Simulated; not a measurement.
# How the conductance of Rh/LiH/Pt changes with thickness

How fast does the current through Rh/LiH/Pt fall with each added layer? The lower electrode is Rh fcc(001), the upper one Pt fcc(001); the barrier is LiH rock salt(001) (non-polar). In the first transport cell, after relaxation, the nearest pair of electrode and barrier is Rh–Li at 2.94 Å, along the normal, at the lower face and Pt–Li at 2.93 Å, along the normal, at the upper one. All share a net of side 2.772 Å, which strains the lower electrode by +2.4 %, the upper one by -1.2 % and the barrier by -2.2 %, against typed lattice constants near PBE's. The first steps treat the bulk electrodes alone.

Program: an electronic-structure code. Level of theory: PBE DFT, plane waves, PAW files, in the first sound run; inputs show where later runs differ. Results are calculated unless marked as measured.

## Step 1: The structure

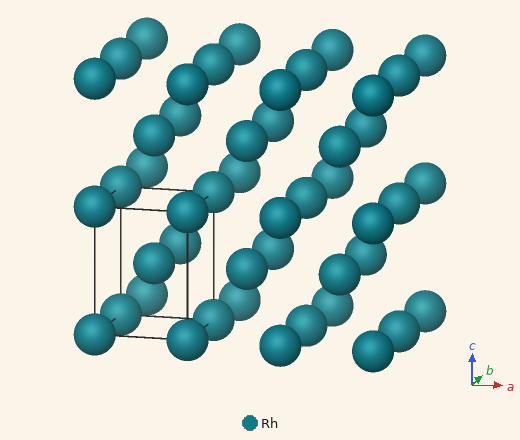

Start, viewed slightly off an axis; rhodium blue. 3×2×2 cells are drawn. Some periodic images of atoms are drawn too.

## Step 2: The strained electrode, electrode Rh fcc(001)

The electrode is held to the junction's net and relaxed along the normal; its spacing is used for the ideal lead layers.

input.yaml

```yaml
crystal:
  lattice:
    - [2.772, 0.0, 0.0]
    - [0.0, 2.772, 0.0]
    - [0.0, 0.0, 3.7668600036]
  atoms:
    - { symbol: Rh, position: [0.0, 0.0, 0.0] }
    - { symbol: Rh, position: [0.5, 0.5, 0.5] }
kpoints:
  mp_grid: { grid: [12, 12, 8] }
scf:
  occupations: { method: fermi_dirac, width: 0.1 }
  max_iter: 150
hamiltonian:
  xc: pbe
relax:
  f_tol: 0.01
  max_steps: 40
  cell: { fix: [a, b, angles] }
```

Launch:

```bash
> dft run input.yaml --threads 4 --pin off --max-ram 12288MiB --backend cpu --events-out ev --progress --plain --runs-dir out
```

Numbers of over 12 decimals in the logs are rounded to 6 here.

What it wrote:

```text
Engine: dft, aarch64-unknown-linux-gnu
Pseudopotentials: kind: paw
Pseudopotential: Rh, paw, valence charge 17, recommended cutoff 420 eV (normal), Rh.paw
Functional definition: PBE
  parameter kappa = 0.804
  parameter beta = 0.066725
  exchange = pbe_x(kappa = kappa, mu = beta*pi^2/3)
  correlation = pbe_c(beta = beta)
Crystal: 2 atoms, lattice volume = 28.944 Å³
Basis set: ecut = 420 eV, 553 PW (Γ), exchange–correlation on 40×40×54 points (8 copies of the dense FFT grid, shifted against one another)
Bands: 21, of which v1, the nominal top of the filled ones, is band 17 counted from 1 (16 counted from 0)
Symmetry: 32 space group operations
Space group: I4/mmm (ITA 139), of the structure as read, at distance tolerance 3.1e-5 Å
k-points: 140 of 1152
Non-local potential: Rh, projectors of the file, l = 0: 3, l = 1: 2, l = 2: 2, l = 3: 1
PAW form: soft (Blöchl's): semilocal exchange-correlation on the pseudo side does not see the compensation charge
PAW one-centre angular grid: Rh, 590 points (default); XC on 64 Gauss nodes
Initial density: superposition of atomic densities (neutral atoms: chi_scale 0, normalization atom), corrected by the library's trained network
Initial wavefunctions: pseudopotential atomic-orbital guess
Functional: x = pbe(κ = 0.804, μ = 0.219515), c = pbe(β = 0.066725)
SCF iter   1: F=—  HF=-12805.786152 eV  |F-HF|=—  |Δ(HF+E_count)|=         —  Δρ=2.75e-3  dr2=4.24e-4  ethr=1.77e-3  ⟨swp⟩=4.7  Hψ=11332  notcnv=0
preconditioner: auto → none  [metal: Δε(μ)=0.007 eV  Ē_g=7.116 eV  σ=0.100 eV  W_gap=0.02  n_scr=6 (ndim 8)  ℏωp=29.3 eV  f_vac=0.000  D(μ)=2.81/eV (n_scr^D=36)  sad-step TF]
SCF iter   2: F=—  HF=-12805.787592 eV  |F-HF|=—  |Δ(HF+E_count)|=   1.44e-3  Δρ=1.52e-3  dr2=1.23e-4  ethr=1.25e-6  ⟨swp⟩=2.4  Hψ=6681  notcnv=0
SCF iter   3: F=—  HF=-12805.787675 eV  |F-HF|=—  |Δ(HF+E_count)|=   8.25e-5  Δρ=3.40e-4  dr2=2.92e-5  ethr=3.61e-7  ⟨swp⟩=2.0  Hψ=4200  notcnv=0
SCF iter   4: F=—  HF=-12805.787696 eV  |F-HF|=—  |Δ(HF+E_count)|=   2.10e-5  Δρ=1.03e-4  dr2=1.82e-6  ethr=8.58e-8  ⟨swp⟩=2.1  Hψ=4124  notcnv=0
SCF iter   5: F=—  HF=-12805.787694 eV  |F-HF|=—  |Δ(HF+E_count)|=   2.03e-6  Δρ=2.97e-5  dr2=2.12e-7  ethr=5.35e-9  ⟨swp⟩=2.0  Hψ=4157  notcnv=0
SCF iter   6: F=-12805.787694 eV  HF=-12805.787694 eV  |F-HF|=1.73e-8  |Δ(HF+E_count)|=   5.44e-8  Δρ=9.98e-6  dr2=2.38e-8  ethr=2.94e-10  ⟨swp⟩=4.0  Hψ=8943  notcnv=0
SCF 1 converged in 6 iterations: F = -12805.787694 eV  dr2 = 2.38e-8
  greatest PAW one-centre occupation: 1.000 electrons in one spin orbital (limit 2), on the Rh atom at site 1 (counted from 0), in its partial waves of l = 0
relax step   1: F+E_penalty+E_count = -12805.78769365 eV  Δ(F+E_penalty+E_count) = +0.000e0 eV  max|allowed force component| = 7.889e-29 eV/Å  Δτ_max = 0.0000 Å  P = -6.557 GPa  Ω = 28.944 Å³  fix = [a, b, alpha, beta, gamma]  reactions: a -9.174, b -9.174 GPa  (6 SCF iters, dr2 threshold 1.00e-7 eV, accepted)
Crystal: 2 atoms, lattice volume = 28.769 Å³
Initial density: handed on by an earlier stage of this run
Initial wavefunctions: those handed on with the density
iter 1 solved again at ethr=5.27e-7 eV; its pass at ethr=3.10e-3 eV (dr2=1.79e-4 eV) is discarded
SCF iter   1: F=—  HF=-12805.787984 eV  |F-HF|=—  |Δ(HF+E_count)|=         —  Δρ=7.42e-4  dr2=9.76e-5  ethr=5.27e-7  ⟨swp⟩=2.7  Hψ=15791  notcnv=0
preconditioner: auto → none  [metal: Δε(μ)=0.011 eV  Ē_g=7.159 eV  σ=0.100 eV  W_gap=0.03  n_scr=6 (ndim 8)  ℏωp=29.4 eV  f_vac=0.000  D(μ)=2.78/eV (n_scr^D=36)]
SCF iter   2: F=—  HF=-12805.787993 eV  |F-HF|=—  |Δ(HF+E_count)|=   8.64e-6  Δρ=3.09e-4  dr2=6.35e-6  ethr=2.87e-7  ⟨swp⟩=2.1  Hψ=4206  notcnv=0
SCF iter   3: F=—  HF=-12805.787994 eV  |F-HF|=—  |Δ(HF+E_count)|=   1.12e-6  Δρ=1.09e-4  dr2=9.13e-7  ethr=1.87e-8  ⟨swp⟩=1.3  Hψ=3259  notcnv=0
iter 4 did not close the SCF: its close was put off for the readings that it lacked (scf_convergence_deferred on its scf_iter line)
SCF iter   4: F=-12805.787994 eV  HF=-12805.787994 eV  |F-HF|=2.99e-9  |Δ(HF+E_count)|=   2.42e-7  Δρ=7.41e-6  dr2=6.78e-9  ethr=2.69e-9  ⟨swp⟩=2.6  Hψ=4887  notcnv=0
iter 5 did not close the SCF: its close was put off for the readings that it lacked (scf_convergence_deferred on its scf_iter line)
SCF iter   5: F=-12805.787994 eV  HF=-12805.787994 eV  |F-HF|=1.86e-10  |Δ(HF+E_count)|=  8.37e-11  Δρ=2.36e-6  dr2=2.82e-10  ethr=1.99e-11  ⟨swp⟩=2.1  Hψ=4880  notcnv=0
SCF iter   6: F=-12805.787994 eV  HF=-12805.787994 eV  |F-HF|=3.64e-12  |Δ(HF+E_count)|=  2.07e-10  Δρ=1.78e-7  dr2=4.47e-12  ethr=1.00e-12  ⟨swp⟩=1.0  Hψ=7961  notcnv=0
SCF 2 converged in 6 iterations: F = -12805.787994 eV  dr2 = 4.47e-12
relax step   2: F+E_penalty+E_count = -12805.78799398 eV  Δ(F+E_penalty+E_count) = -3.003e-4 eV  max|allowed force component| = 7.041e-29 eV/Å  Δτ_max = 0.0000 Å  P = -5.129 GPa  Ω = 28.769 Å³  energy of the carried Pulay correction = +1.122e-4 eV  fix = [a, b, alpha, beta, gamma]  reactions: a -8.191, b -8.191 GPa  (6 SCF iters, dr2 threshold 2.00e-7 eV, accepted)
Crystal: 2 atoms, lattice volume = 28.844 Å³
iter 1 solved again at ethr=9.18e-8 eV; its pass at ethr=3.10e-3 eV (dr2=3.12e-5 eV) is discarded
SCF iter   1: F=—  HF=-12805.788153 eV  |F-HF|=—  |Δ(HF+E_count)|=         —  Δρ=3.16e-4  dr2=1.73e-5  ethr=9.18e-8  ⟨swp⟩=3.2  Hψ=15565  notcnv=0
preconditioner: auto → none  [metal: Δε(μ)=0.005 eV  Ē_g=7.144 eV  σ=0.100 eV  W_gap=0.01  n_scr=6 (ndim 8)  ℏωp=29.3 eV  f_vac=0.000  D(μ)=2.79/eV (n_scr^D=36)]
SCF iter   2: F=—  HF=-12805.788177 eV  |F-HF|=—  |Δ(HF+E_count)|=   2.40e-5  Δρ=1.32e-4  dr2=1.16e-6  ethr=5.10e-8  ⟨swp⟩=2.1  Hψ=4237  notcnv=0
iter 3 did not close the SCF: its close was put off for the readings that it lacked (scf_convergence_deferred on its scf_iter line)
SCF iter   3: F=-12805.788177 eV  HF=-12805.788177 eV  |F-HF|=2.75e-8  |Δ(HF+E_count)|=   2.36e-7  Δρ=4.59e-5  dr2=1.58e-7  ethr=3.42e-9  ⟨swp⟩=1.1  Hψ=3006  notcnv=0
iter 4 did not close the SCF: its close was put off for the readings that it lacked (scf_convergence_deferred on its scf_iter line)
SCF iter   4: F=-12805.788177 eV  HF=-12805.788177 eV  |F-HF|=4.22e-10  |Δ(HF+E_count)|=   4.63e-8  Δρ=2.98e-6  dr2=1.01e-9  ethr=4.66e-10  ⟨swp⟩=2.7  Hψ=5025  notcnv=0
iter 5 did not close the SCF: its close was put off for the readings that it lacked (scf_convergence_deferred on its scf_iter line)
SCF iter   5: F=-12805.788177 eV  HF=-12805.788177 eV  |F-HF|=3.27e-11  |Δ(HF+E_count)|=  3.64e-11  Δρ=1.02e-6  dr2=5.34e-11  ethr=2.96e-12  ⟨swp⟩=2.1  Hψ=4856  notcnv=0
SCF iter   6: F=-12805.788177 eV  HF=-12805.788177 eV  |F-HF|=1.82e-12  |Δ(HF+E_count)|=  4.00e-11  Δρ=5.42e-8  dr2=4.71e-13  ethr=1.00e-12  ⟨swp⟩=1.0  Hψ=6440  notcnv=0
SCF 3 converged in 6 iterations: F = -12805.788177 eV  dr2 = 4.71e-13
relax step   3: F+E_penalty+E_count = -12805.78817685 eV  Δ(F+E_penalty+E_count) = -1.829e-4 eV  max|allowed force component| = 4.082e-29 eV/Å  Δτ_max = 0.0000 Å  P = -5.750 GPa  Ω = 28.844 Å³  energy of the carried Pulay correction = +6.399e-5 eV  fix = [a, b, alpha, beta, gamma]  reactions: a -8.620, b -8.620 GPa  (6 SCF iters, dr2 threshold 2.00e-7 eV, accepted)
Initial wavefunctions: pseudopotential atomic-orbital guess (no wavefunctions were taken with the density)
iter 1 solved again at ethr=2.13e-8 eV; its pass at ethr=3.10e-3 eV (dr2=7.23e-6 eV) is discarded
SCF iter   1: F=—  HF=-12805.788097 eV  |F-HF|=—  |Δ(HF+E_count)|=         —  Δρ=1.11e-5  dr2=5.42e-9  ethr=2.13e-8  ⟨swp⟩=3.4  Hψ=20221  notcnv=0
SCF iter   2: F=—  HF=-12805.788125 eV  |F-HF|=—  |Δ(HF+E_count)|=   2.79e-5  Δρ=4.48e-6  dr2=7.65e-10  ethr=1.59e-11  ⟨swp⟩=2.3  Hψ=5458  notcnv=0
SCF iter   3: F=—  HF=-12805.788125 eV  |F-HF|=—  |Δ(HF+E_count)|=  8.49e-10  Δρ=8.86e-7  dr2=2.84e-11  ethr=2.25e-12  ⟨swp⟩=2.4  Hψ=5076  notcnv=0
iter 4 did not close the SCF: its close was put off for the readings that it lacked (scf_convergence_deferred on its scf_iter line)
SCF iter   4: F=-12805.788125 eV  HF=-12805.788125 eV  |F-HF|=1.82e-12  |Δ(HF+E_count)|=  7.82e-11  Δρ=1.21e-7  dr2=1.58e-12  ethr=1.00e-12  ⟨swp⟩=1.0  Hψ=2940  notcnv=0
iter 5 did not close the SCF: its close was put off for the readings that it lacked (scf_convergence_deferred on its scf_iter line)
SCF iter   5: F=-12805.788125 eV  HF=-12805.788125 eV  |F-HF|=0.00e0  |Δ(HF+E_count)|=    0.00e0  Δρ=3.97e-8  dr2=1.90e-13  ethr=1.00e-12  ⟨swp⟩=1.0  Hψ=2940  notcnv=0
iter 6 did not close the SCF: its close was put off for the readings that it lacked (scf_convergence_deferred on its scf_iter line)
SCF iter   6: F=-12805.788125 eV  HF=-12805.788125 eV  |F-HF|=0.00e0  |Δ(HF+E_count)|=    0.00e0  Δρ=2.99e-9  dr2=6.85e-16  ethr=1.00e-12  ⟨swp⟩=1.0  Hψ=2940  notcnv=0
iter 7 did not close the SCF: its close was put off for the readings that it lacked (scf_convergence_deferred on its scf_iter line)
SCF iter   7: F=-12805.788125 eV  HF=-12805.788125 eV  |F-HF|=3.64e-12  |Δ(HF+E_count)|=  3.64e-12  Δρ=6.06e-10  dr2=2.60e-17  ethr=1.00e-12  ⟨swp⟩=1.0  Hψ=2940  notcnv=0
SCF iter   8: F=-12805.788125 eV  HF=-12805.788125 eV  |F-HF|=0.00e0  |Δ(HF+E_count)|=  1.82e-12  Δρ=1.32e-10  dr2=4.58e-18  ethr=1.00e-12  ⟨swp⟩=2.0  Hψ=7316  notcnv=0
SCF 4 converged in 8 iterations: F = -12805.788125 eV  dr2 = 4.58e-18
relax step   4: F+E_penalty+E_count = -12805.78812506 eV  Δ(F+E_penalty+E_count) = +5.179e-5 eV  max|allowed force component| = 3.747e-29 eV/Å  Δτ_max = 0.0000 Å  P = -5.749 GPa  Ω = 28.844 Å³  fix = [a, b, alpha, beta, gamma]  reactions: a -8.619, b -8.619 GPa  stress off target by 1.03e-2 GPa on what of the cell is left free  SCF on the basis re-selected at this cell (its energy is not comparable with the rows above)  (8 SCF iters)
basis re-selected at this cell: Δ(F+E_penalty+E_count) = +5.179e-5 eV, ΔP = +0.000 GPa vs the last step (what re-selecting the basis moved, of the pressure what is left beyond the Pulay correction that the steps carried, after the strain that the cell walked since its last selection, with what the two solves' SCF thresholds leave and, on support functions, any second-order correction that the steps lacked; it is no m [...]
SCF converged after 8 iterations
Free energy (F): -12805.788125 eV
Harris-Foulkes:  -12805.788125 eV  (|F-HF|=0.00e0)
Internal energy: -12805.693161 eV  (E = F + TS)
E sigma→0 (E₀):  -12805.740643 eV
Entropy (-TS):   -0.094964 eV (-47.482 meV/atom)
Fermi energy:    21.038948 eV
--- Per-component energies (eV) ---
  E_band       = -209.941968
  E_kinetic    = 1143.971451
  E_local      = -3243.759981  (includes V_loc(G=0)·N_el)
  E_nonlocal   = 709.252714
  E_hartree    = 1139.217785
  E_xc         = -442.819861
  E_vxc        = -555.799253  (∫ρ·V_xc dr)
  E_paw        = -7173.712433  (= ΣΔE_a)
  E_vpaw       = -542.044215  (= ΣTr[D̂ρ^β])
  E_aug_tail   = 0.001746  (compensation charges beyond the density's cutoff)
  E_ewald      = -4937.844582
  E_smearing   = -0.094964  (= −TS)
  E_closure    = 0.000000  (closes the sum)
  Σ components = -12805.788125   (vs F -12805.788125, Δ=0.00e0)
--- Forces (eV/Å), atoms counted from 1 ---
  atom   1  Rh    -0.00000000    -0.00000000     0.00000000
  atom   2  Rh     0.00000000    -0.00000000    -0.00000000
  max |Σ_I F_I| component: 7.65e-29 eV/Å
--- Stress (GPa, compression-positive) ---
       -8.619076      -0.000000       0.000000
       -0.000000      -8.619076       0.000000
        0.000000       0.000000      -0.010258
  P = ⅓ Tr σ = -5.7495 GPa (-57.495 kbar)
--- Relaxed structure (3 steps of the walk, 3 accepted, 1 SCFs on fresh bases) ---
  F+E_penalty+E_count = -12805.78812506 eV   max|allowed force component| = 3.747e-29 eV/Å   (the final SCF, on the basis selected at the relaxed cell)
  cell:  # Å, volume = 28.8441 Å³
    - [2.772, 0.0, 0.0]
    - [0.0, 2.772, 0.0]
    - [0.0, 0.0, 3.753796]
  atoms:
    - { symbol: Rh, position: [0.0, 0.0, 0.0] }
    - { symbol: Rh, position: [0.500000, 0.500000, 0.500000] }
```

The job ended after 3.9 s (4 threads of Arm Neoverse V1, shared host; peak memory 0.37 GiB).

Step by step:

```
step  energy less that of the first step (eV)  largest force component (eV/Å)  pressure (GPa)  volume (Å³)
   1                                   0.0000                          0.0000           -6.56        28.94
   2                                  -0.0003                          0.0000           -5.13        28.77
   3                                  -0.0005                          0.0000           -5.75        28.84
  4*                                  -0.0004                          0.0000           -5.75        28.84
```

Relaxation steps marked * repeat the geometry before them on a plane-wave basis chosen anew for their cell, so energy and pressure can jump there.

Forces are held to the 32 operations that the run works with; a distortion that breaks them can't arise in this run.

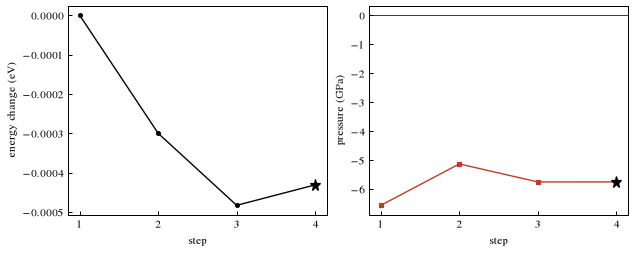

Energy and pressure along the relaxation. Stars mark steps on a basis chosen anew.

```
conventional cell, symmetrised  before  after  change
                         a (Å)   2.772  2.772  +0.0 %
                         b (Å)   2.772  2.772  +0.0 %
                         c (Å)   3.767  3.754  -0.3 %
              volume (Å³/atom)   14.47  14.42  -0.3 %
```

Final coordinates:

```
Rh
1.0
     2.77200    0.00000    0.00000
     0.00000    2.77200    0.00000
     0.00000    0.00000    3.75380
Rh
2
Direct
  0.00000 0.00000 0.00000
  0.50000 0.50000 0.50000
```

This step gave:

```yaml
free_energy: -12805.7881 eV
fermi_energy: 21.04 eV
pressure: -5.749 GPa
```

(Continued in part 2 of 6.)

[Logs are printed without paths, hosts, clocks, repeated set-up lines and the standing remarks that a program may print on its own settings, such as how far it seeks lower states.]

[Hosts, paths, dates, database ids (printed as entryN), source tags and the programs' standing remarks are cut or masked in the printed files.]
